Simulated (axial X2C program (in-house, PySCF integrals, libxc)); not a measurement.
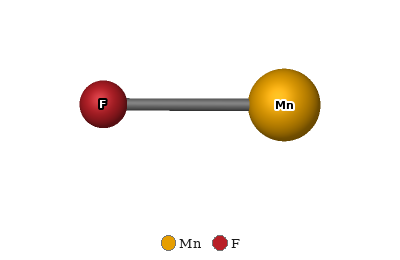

**Figure 1.** The molecule at the reference distance of 1.918 Å.

# Relativistic diatomic calculation for MnF⁻

MnF⁻. Level asked for: EOM-EA-CCSD, two-component X2C with atomic mean-field Coulomb and Gaunt terms, Mn dyall-acv3z, F dyall-av3z (cores contracted) (axial X2C program (in-house, PySCF integrals, libxc)).

What the run reported:

- outcome: not converged in a step after the SCF shown
- hardware: 1 thread of Arm Neoverse V1, 24 GiB of memory available, shared host
- wall time: 27 s
- peak memory: 0.92 GiB

What went wrong:

The SCF whose log is shown converged, but the driver noted: CCSD of the reference did not converge. The run therefore gave no full result. Limits: CCSD of the reference did not converge.

The input:
```
{"zs": [25, 9], "q": -1, "bas": ["dyall-acv3z", "dyall-av3z"], "r0": 1.83, "eom": "ea", "thr": -2.0, "nmax": 92, "grid": [1, 0.96, 1.045, 0.92, 1.09, 1.15], "rq": 0}
```

The line is the task of a batch: nuclear charges, charge, bases, a first guess of the distance and further settings. This report covers the levels named above. The log is that of the reference distance.

Launched within a batch (the task file carries these settings):
```bash
python <driver script> task.json out
```

Output:
```
two-component X2C + atomic mean field  HF
basis functions 178  fitting functions 946  grid points 5078
iter        total energy     max residual
   1      -1249.851513409     4.26e+00
   2      -1251.794027758     4.01e+00
   3      -1253.287422602     3.54e+00
   4      -1255.213752535     2.21e+00
   5      -1256.230068434     4.95e-01
   6      -1256.378640079     1.58e-01
   7      -1256.447746329     7.90e-02
   8      -1256.460563692     5.67e-02
   9      -1256.467015995     2.71e-02
  10      -1256.469652485     2.27e-02
  11      -1256.470929280     9.92e-03
  12      -1256.471491919     5.36e-03
  13      -1256.472040945     6.06e-03
  14      -1256.472692735     6.31e-03
  15      -1256.473246741     5.50e-03
  16      -1256.473552996     2.89e-03
  17      -1256.473734288     3.64e-03
  18      -1256.473860957     2.81e-03
  19      -1256.473975743     2.24e-03
  20      -1256.474057118     2.07e-03
  21      -1256.474106104     1.47e-03
  22      -1256.474130083     1.35e-03
  23      -1256.474138994     4.89e-04
  24      -1256.474141735     2.74e-04
  25      -1256.474142925     2.33e-04
  26      -1256.474143909     2.22e-04
  27      -1256.474144866     1.84e-04
  28      -1256.474145599     1.38e-04
  29      -1256.474146108     1.40e-04
  30      -1256.474146339     8.44e-05
  31      -1256.474146405     4.71e-05
  32      -1256.474146419     1.86e-05
  33      -1256.474146422     1.02e-05
  34      -1256.474146423     4.81e-06
  35      -1256.474146424     2.42e-06
  36      -1256.474146424     1.00e-06
converged
one-electron -1862.94720474  Coulomb 606.23575950  exact exchange -61.54465847  xc functional 0.00000000  nuclear repulsion 62.09056761  atomic mean-field constant -0.30861032
correlated 14  virtual 292  natural virtual 92  E(MP2) -0.490583513  MP2 remainder -0.085709730
iter   CCSD correlation   residual
   1     -0.388668456   1.77e-01
   2     -0.401442047   1.10e-01
   3     -0.410298174   7.48e-02
   4     -0.414322700   6.00e-02
   5     -0.418310939   5.08e-02
   6     -0.422366331   4.23e-02
   7     -0.427243961   3.45e-02
   8     -0.429893250   2.44e-02
   9     -0.431962778   1.72e-02
  10     -0.432594688   1.30e-02
  11     -0.433302711   1.04e-02
  12     -0.433709265   8.44e-03
  13     -0.434059484   7.00e-03
  14     -0.434339328   5.86e-03
  15     -0.434461267   5.06e-03
  16     -0.434588371   4.50e-03
  17     -0.434686506   4.04e-03
  18     -0.434780939   3.67e-03
  19     -0.434887823   3.33e-03
  20     -0.435016771   2.83e-03
  21     -0.435117374   2.31e-03
  22     -0.435165101   1.81e-03
  23     -0.435193192   1.49e-03
  24     -0.435207754   1.22e-03
  25     -0.435212824   9.24e-04
  26     -0.435220322   7.02e-04
  27     -0.435226474   5.54e-04
  28     -0.435233923   4.26e-04
  29     -0.435239421   3.46e-04
  30     -0.435242238   2.94e-04
  31     -0.435243652   2.60e-04
  32     -0.435243275   2.34e-04
  33     -0.435241822   2.16e-04
  34     -0.435239662   1.99e-04
  35     -0.435237769   1.78e-04
  36     -0.435235612   1.64e-04
  37     -0.435232132   1.54e-04
  38     -0.435227983   1.38e-04
  39     -0.435222742   1.24e-04
  40     -0.435216352   1.12e-04
  41     -0.435210005   9.76e-05
  42     -0.435202128   8.54e-05
  43     -0.435196166   7.11e-05
  44     -0.435191582   5.97e-05
  45     -0.435187588   5.05e-05
  46     -0.435185129   4.11e-05
  47     -0.435183182   3.42e-05
  48     -0.435181919   2.76e-05
  49     -0.435181109   2.27e-05
  50     -0.435180551   1.98e-05
  51     -0.435180137   1.71e-05
  52     -0.435179850   1.55e-05
  53     -0.435179692   1.44e-05
  54     -0.435179634   1.36e-05
  55     -0.435179672   1.31e-05
  56     -0.435179777   1.23e-05
  57     -0.435179945   1.16e-05
  58     -0.435180247   1.09e-05
  59     -0.435180622   1.02e-05
  60     -0.435181045   9.19e-06
  61     -0.435181649   8.18e-06
  62     -0.435182082   6.75e-06
  63     -0.435182568   5.83e-06
  64     -0.435183047   4.79e-06
  65     -0.435183300   3.75e-06
  66     -0.435183554   3.16e-06
  67     -0.435183708   2.60e-06
  68     -0.435183810   2.14e-06
  69     -0.435183857   1.73e-06
  70     -0.435183891   1.39e-06
(T) None  T1 0.1301  D1 0.3348  max T2 0.209
```
